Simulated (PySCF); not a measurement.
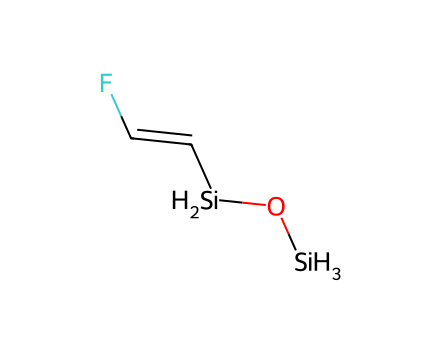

Figure made from data computed with PySCF.

Skeletal drawing of a molecule.

Question: Write the SMILES.

Answer: F/C=C/[SiH2]O[SiH3]

Question: Give the formula, hydrogens included.

Answer: C2H7FOSi2.

Question: An optimisation with PBE0-D3(BJ)/def2-SVP gave a structure of which point group?

Answer: C1. Other conformers may differ.

Timing: the PBE0-D3(BJ)/def2-SVP geometry optimisation behind this (13 atoms in its input) needed 2.2 min on one thread of Arm Neoverse V1, with a peak memory of 0.52 GiB. The host was shared with other jobs, which can slow a run.
